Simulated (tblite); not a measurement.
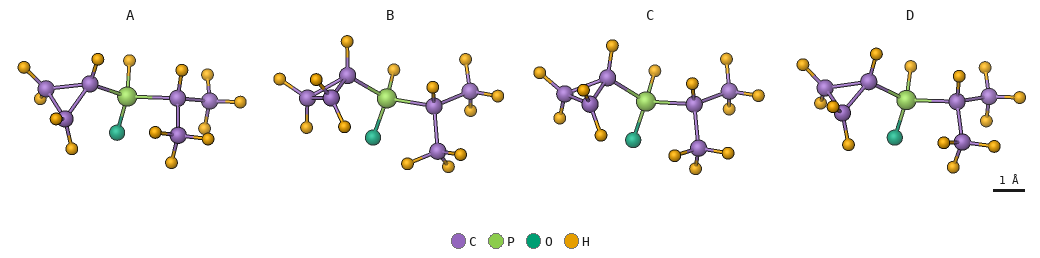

4 geometries from one relaxation of C$_{6}$H$_{13}$OP, in shuffled order. The picture is a ball-and-stick view, seen from a free direction.

These are results of tblite, GFN2-xTB geometry optimisation, gas phase, not measurements. 

**Order the frames from highest to lowest energy.**

B, C, D, A. They are steps 0, 65, 92, 163, at +13.2 kcal/mol, +2.06 kcal/mol, +1.00 kcal/mol relative to the last. After 163 geometry steps the energy has fallen by 13.2 kcal/mol. The largest move after the best rigid fit is that of an H atom, 1.50 Å. By element the largest moves are H 1.50 Å, C 0.83 Å, O 0.27 Å, P 0.06 Å. Among the contacts that change: C–P 1.803 → 1.845 Å, C–H 1.119 → 1.082 Å, O–P 1.495 → 1.463 Å, H–P 1.432 → 1.401 Å. Bond angles that change, for instance: C–P–H 108.9° → 102.7°, C–C–H 113.1° → 119.2°, H–C–H 114.5° → 108.7°. Groups turn about C–P by about 40°, C–P by about 35°, C–C by about 20°.

The GFN2-xTB geometry optimisation behind this (21 atoms in its input) took 1.2 s of wall time on one thread of Arm Neoverse V1, with a peak memory of 0.18 GiB. The host was shared with other jobs.
